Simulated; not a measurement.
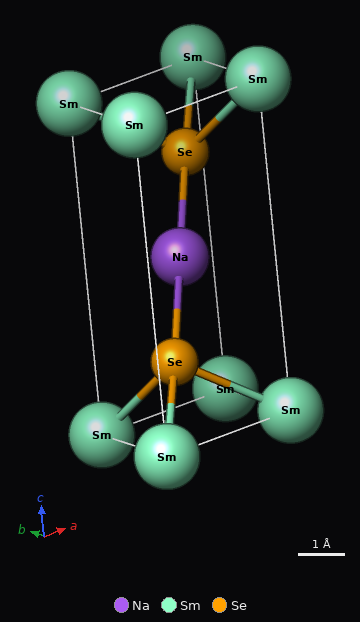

*The structure as given in the input (ball-and-stick view of the reduced cell, seen slightly off an axis). An atom can appear more than once, as a periodic image.*

Near neighbours in the periodic cell (some may lie outside the picture): Na has 6 Se at 3.07 to 3.08 Å; Sm has 6 Se at 2.93 to 2.95 Å; Se has 3 Na at 3.07 to 3.08 Å and 3 Sm at 2.93 to 2.95 Å.

# NaSmSe2: single-point calculation

The run: single-point calculation of NaSmSe2 (C2/m, 4 atoms in the cell). Method and program: DFT PBE+U, scalar-relativistic, plane waves, PAW, Ueff = 6 eV on Sm f.

The structure was built on a prototype by a generator; it need not be a known phase. The run did not end well.

## Input
```yaml
crystal:
  lattice:
    - [2.1176986085, 1.2309298001, 6.947430874]
    - [-2.1176986085, 1.2309298001, 6.947430874]
    - [0.0, -2.4581474235, 6.946821961]
  atoms:
    - { symbol: Na, position: [0.5, 0.5, 0.5] }
    - { symbol: Sm, position: [0.0, 0.0, 0.0], spin: 5.59 }
    - { symbol: Se, position: [0.2564098226, 0.2564098226, 0.2542007387] }
    - { symbol: Se, position: [0.7435901774, 0.7435901774, 0.7457992613] }
basis:
  ecutwfc: 420
  ecutrho_ratio: 4
kpoints:
  mp_grid: { grid: [8, 8, 8] }
  band_path:
    path:
      - [[0.0, 0.0, 0.0], [-0.34268643, 0.34268643, 0.0]]
      - [[0.34268643, 0.65731357, 0.0], [0.5, 0.5, 0.0], [0.0, 0.0, 0.0], [0.0, 0.0, -0.5], [-0.18825659, 0.18825659, -0.5]]
      - [[-0.81174341, -0.18825659, -0.5], [-0.5, -0.5, -0.5], [0.0, 0.0, 0.0]]
      - [[-0.5, 0.0, -0.5], [0.0, 0.0, 0.0], [0.0, 0.5, 0.0]]
    npoints: 14
hamiltonian:
  xc: pbe
  hubbard: { sites: [{ species: Sm, l: f, u_eff: 6.0 }] }
scf:
  occupations: { method: gaussian, width: 0.05 }
  lower_state_search: "off"
  n_extra_bands: 21
output:
  forces: true
  stress: true
  eigenvalues: true
  populations: true
  hubbard: { sites: [{ species: Sm, l: f }] }
  dos: { projected: true, de: 0.02, nscf_kmesh: { grid: [12, 12, 12] } }
  bader: true
  write_density: true
  write_potential: true
  elf: true
  volumetric_format: npy
magnetization:
  spin_polarized: true
checkpoint:
  read: start.run
  write: ck
  compress: false
  write_wavefunctions: false
  write_every: 100000
```

Run on 2 threads of Arm Neoverse V2, 24 GiB of memory available, shared host.

Launched with:
```bash
dft run input.yaml --threads 2 --pin off --max-ram 2662MiB --backend cpu --events-out ev --progress --plain --runs-dir out
```

## Output
```
Warning: checkpoint.read: basis.fft_grid_basis: the saved state records [[1, -1, 0], [1, 0, -1], [1, 0, 0]]; without it this run's FFT boxes would lie on [[1, -1, 0], [0, 1, 0], [0, -1, 1]]; this run lays them on the saved basis, on which the saved density and orbitals are stored
Na: projections on atomic orbitals take those of the free atom [He] 2s2 2p6 3s1, of charge +0.00 (hamiltonian.pseudopotentials.projection_atoms); the dataset's partial waves leave at most 1.8e-8 of an orbital's norm unspanned inside its sphere
Sm: projections on atomic orbitals take those of the free atom [Kr 4d10] 4f6 5s2 5p6 5d0 6s2, of charge +0.00 (hamiltonian.pseudopotentials.projection_atoms); the dataset's partial waves leave at most 1.0e-3 of an orbital's norm unspanned inside its sphere
Se: projections on atomic orbitals take those of the free atom [Ar] 3d10 4s2 4p4, of charge +0.00 (hamiltonian.pseudopotentials.projection_atoms); the dataset's partial waves leave at most 2.3e-6 of an orbital's norm unspanned inside its sphere
scf.n_extra_bands = 21 over 29 filled bands (N_el = 57.0): the run solves 50 bands
Engine: dft, aarch64-unknown-linux-gnu
Pseudopotentials: kind: paw
Pseudopotential: Na, paw, valence charge 9, recommended cutoff 420 eV (normal), Na.paw
Pseudopotential: Sm, paw, valence charge 16, recommended cutoff 420 eV (normal), Sm.paw
Pseudopotential: Se, paw, valence charge 16, recommended cutoff 420 eV (normal), Se.paw
Functional definition: PBE
  parameter kappa = 0.804
  parameter beta = 0.06672455060314922
  exchange = pbe_x(kappa = kappa, mu = beta*pi^2/3)
  correlation = pbe_c(beta = beta)
Crystal: 4 atoms, lattice volume = 108.548 Å³
Basis set: ecut = 420 eV, 2131 PW (Γ), FFT grids on a1−a2, a1−a3, a1, exchange–correlation on 60×60×100 points (8 copies of the dense FFT grid, shifted against one another)
Bands: 50, of which v1, the nominal top of the filled ones, is band 29 counted from 1 (28 counted from 0)
Symmetry: 4 space group operations
Space group: C2/m (ITA 12), of the structure as read, at distance tolerance 4.8e-5 Å
Magnetic group: BNS 12.58 (UNI 65), of the structure as read, at distance tolerance 4.8e-5 Å
k-points: 150 of 512
Non-local potential: Na, projectors of the file, l = 0: 3, l = 1: 2, l = 2: 1
Non-local potential: Sm, projectors of the file, l = 0: 3, l = 1: 2, l = 2: 2, l = 3: 3
Non-local potential: Se, projectors of the file, l = 0: 2, l = 1: 2, l = 2: 3, l = 3: 1
PAW form: soft (Blöchl's): semilocal exchange-correlation on the pseudo side does not see the compensation charge
PAW one-centre angular grid: Na, 110 points (default); XC on 64 Gauss nodes
PAW one-centre angular grid: Sm, 590 points (default); XC on 64 Gauss nodes
PAW one-centre angular grid: Se, 590 points (default); XC on 64 Gauss nodes
Initial density: read from a saved state, or passed on in memory by an earlier SCF of this step, an earlier step, the calling program or the single point that the run made first
Stability of the state it starts from, as read at its close in the collinear treatment: not read negative (Ritz values of 1 − χ₀K, real part plus size of imaginary part, from 0.0058 to 0.0058, by its mixing steps under the symmetry group of the SCF that read it); its run was given moments
Starting moments: Σ|m| = 5.59 μB on 1 of 4 sites; this step starts from the density that it was given
Initial wavefunctions: pseudopotential atomic-orbital guess
Functional: x = pbe(κ = 0.804, μ = 0.2195149727645171), c = pbe(β = 0.06672455060314922)
iter 1 solved again at ethr=1.60e-8 eV; its pass at ethr=3.10e-3 eV (dr2=9.11e-6 eV) is discarded
SCF iter   1: F=—  HF=-20674.304309 eV  |F-HF|=—  |Δ(HF+E_count)|=         —  Δρ=2.52e-7 (↑2.52e-7 ↓1.63e-7)  dr2=8.35e-11  dr2_m=1.27e-11  M=5.000 μB ∫|m|=5.384 μB  β_m=0.30  ethr=1.60e-8  ⟨swp⟩=3.8  Hψ=110656  notcnv=0
eigensolver tolerance schedule: the retry pair's looser diagonalisation over-reported the residual by 109054.37 of it (diagonalisation noise at 1.28 of the residual, at the tolerance the schedule requests for it); recorded, not acted on — ethr = c·dr2/N_el stays at c = 1.0e-1
preconditioner: auto → Resta (q_TF=auto, 2.451 Å⁻¹)  ε∞=3.0  [insulator: Δε(μ)=0.411 eV  Ē_g=11.619 eV  σ=0.050 eV  W_gap=1.00  n_scr=28 (ndim 8)  ℏωp=16.3 eV  f_vac=0.058  D(μ)=0.00/eV (n_scr^D=0)  ε∞_Penn≈3.0]
spin=Collinear: Resta preconditioning applied to the charge; magnetization (m = ρ↑ − ρ↓) channel mixes plain (no charge-response kernel on spin).
SCF iter   2: F=-20674.304309 eV  HF=-20674.304309 eV  |F-HF|=0.00e0  |Δ(HF+E_count)|=   6.76e-8  Δρ=1.14e-7 (↑1.14e-7 ↓5.46e-8)  dr2=1.07e-11  dr2_m=3.27e-12  M=5.000 μB ∫|m|=5.384 μB  ethr=1.00e-12  ⟨swp⟩=11.7  Hψ=83399  notcnv=0
SCF 1 converged in 2 iterations: F = -20674.304309 eV  dr2 = 1.07e-11
  greatest PAW one-centre occupation: 1.000 electrons in one spin orbital (limit 2), on the Se atom at site 3 (counted from 0), in its partial waves of l = 2
NSCF: frozen V_eff on 130 k-points
NSCF: frozen V_eff on 476 k-points
WARN: the run was ended behind the SCF: a stop after 238 completed k-points of an NSCF pass taken by its consumer. The result of record stands; what else was asked for is given out only as far as it was finished by then, or is formed of that. The run will not end as completed
SCF converged after 2 iterations
Magnetization: 5.0000 μB (31.0000 up, 26.0000 down)
Absolute magnetization: 5.3763 μB (∫|ρ↑−ρ↓|, with the PAW one-centre terms)
Spin contamination: 0.0601 ħ² per cell (⟨S²⟩ above its minimum at these occupations)
Per-site moments (μB) at R_I (Å): [(-0.0056262658757016875, 1.2682594604266237), (5.083184129099837, 1.2100083498661682), (-0.06993293958638327, 1.2100083498661682), (-0.06993293958638323, 1.2100083498661687)]
Free energy (F): -20674.304309 eV
Harris-Foulkes:  -20674.304309 eV  (|F-HF|=0.00e0)
Internal energy: -20674.304309 eV  (E = F + TS)
E sigma→0 (E₀):  -20674.304309 eV
Fermi energy:    7.247126 eV
--- Per-component energies (eV) ---
  E_band       = -1048.348936
  E_kinetic    = 704.495776
  E_local      = -7997.999003  (includes V_loc(G=0)·N_el)
  E_nonlocal   = -706.536138
  E_hartree    = 3605.578554
  E_xc         = -431.539513
  E_vxc        = -448.893976  (∫ρ·V_xc dr)
  E_hubbard    = 0.570914  (on-site DFT+U / exact-exchange correction)
  E_vhub       = -14.323604  (the Hubbard potential's part of the band-sum identity)
  E_paw        = -10295.602298  (= ΣΔE_a)
  E_vpaw       = 203.751904  (= ΣTr[D̂ρ^β])
  E_aug_tail   = -0.001217  (compensation charges beyond the density's cutoff)
  E_ewald      = -5553.271384
  E_smearing   = -0.000000  (= −TS)
  E_closure    = -0.000000  (closes the sum)
  Σ components = -20674.304309   (vs F -20674.304309, Δ=0.00e0)
--- Forces (eV/Å), atoms counted from 1 ---
  atom   1  Na     0.00000000     0.00000000     0.00000000
  atom   2  Sm     0.00000000     0.00000000     0.00000000
  atom   3  Se     0.00000000    -0.00012359     0.00286755
  atom   4  Se     0.00000000     0.00012359    -0.00286755
  max |Σ_I F_I| component: 4.34e-19 eV/Å
--- Stress (GPa, compression-positive) ---
        0.128198       0.000000       0.000000
        0.000000       0.124522      -0.000301
        0.000000      -0.000309       0.109745
  P = ⅓ Tr σ = 0.1208 GPa (1.208 kbar)
--- Band table (eV; the first three rows and the last of 300) ---
  k-point 0 ↑: bands = ["-44.0258", "-38.9933", "-38.9932", "-38.9902", "-38.9902", "-38.9889", "-38.9888", "-38.9852", "-38.9851", "-38.9849", "-38.9849", "-33.8722", "-15.9437", "-15.9415", "-15.9405", "-13.2383", "-13.0899", "-13.0710", "-4.7852", "-4.0408", "1.0914", "1.1688", "1.5409", "1.5807", "1.7718", "3.7596", "5.2866", "5.3047", "6.5670", "6.7377", "7.0509", "7.8315", "8.0427", "9.7465", "9.7789", "10.0469", "10.2518", "11.7614", "12.1387", "12.1908", "15.1697", "15.2349", "15.8318", "16.6382", "17.5684", "17.6279", "17.6358", "19.7556", "19.8496", "20.1306"]
  k-point 1 ↑: bands = ["-44.0258", "-38.9933", "-38.9932", "-38.9903", "-38.9902", "-38.9889", "-38.9888", "-38.9851", "-38.9851", "-38.9849", "-38.9848", "-33.8710", "-15.9434", "-15.9418", "-15.9417", "-13.2300", "-13.1215", "-13.0770", "-4.6972", "-4.0676", "1.0936", "1.1645", "1.5361", "1.5734", "1.7736", "3.9351", "5.1286", "5.3544", "6.3175", "6.6163", "6.6401", "7.7731", "7.9632", "9.6848", "10.0961", "10.3273", "10.7731", "11.4779", "12.1504", "12.9372", "14.7710", "15.6684", "15.6842", "16.3634", "17.2868", "17.8203", "18.1193", "18.9608", "20.1186", "20.4820"]
  k-point 2 ↑: bands = ["-44.0258", "-38.9933", "-38.9932", "-38.9904", "-38.9902", "-38.9889", "-38.9888", "-38.9851", "-38.9851", "-38.9849", "-38.9848", "-33.8680", "-15.9448", "-15.9425", "-15.9424", "-13.2168", "-13.1892", "-13.0916", "-4.4936", "-4.1170", "1.1067", "1.1544", "1.5273", "1.5571", "1.7805", "4.3227", "4.9708", "5.2416", "5.4244", "6.4159", "6.4698", "7.6009", "7.8727", "9.4608", "10.6460", "10.6831", "11.3331", "12.2028", "12.5403", "13.2843", "14.9259", "15.1798", "15.9393", "16.7968", "16.8402", "16.9296", "18.2722", "18.9468", "18.9716", "20.8897"]
  k-point 149 ↓: bands = ["-44.0275", "-39.0050", "-39.0050", "-39.0010", "-39.0009", "-39.0002", "-39.0002", "-38.9950", "-38.9949", "-38.9947", "-38.9946", "-31.5894", "-15.9455", "-15.9432", "-15.9420", "-11.5795", "-11.3930", "-11.3762", "-4.6920", "-4.1974", "4.6394", "5.3247", "5.4348", "5.4462", "6.7176", "6.7189", "10.3364", "10.4180", "10.4423", "10.5736", "10.5771", "11.3827", "11.4004", "11.4732", "11.5101", "11.5466", "11.9971", "12.5224", "12.6356", "12.6577", "13.6108", "15.6028", "15.6656", "17.8828", "17.9453", "17.9732", "18.0529", "18.0779", "19.0104", "19.8958"]
Occupation matrices written to [file]
Error: SIGTERM received: cancelled by the caller after 238 completed k-points of an NSCF pass taken by its consumer, in an analysis behind the self-consistent cycle: that cycle's result was reported, and what else the deck asks for behind it is given out only as far as it was finished by then, or is formed of that: a resume of the run directory makes the rest
```

## What the run reported

```csv
quantity,value
outcome,stopped at the time limit
space group (tolerance 0.01 Å),C2/m (12)
electrons treated,57
free energy,−20674.3043 eV
Fermi energy,7.247 eV
gap on the k-point mesh,0.41 eV
net moment of the cell,5.00 μB
integrated absolute moment,5.38 μB
pressure,0.12 GPa
largest force (length of the vector),0.003 eV/Å
wall time,1.9 min (CPU time 3.7 min)
peak memory,2.2 GiB
```

The run was cut off by its time limit, so the output is incomplete. Notes on the run: an analysis step after the SCF failed.
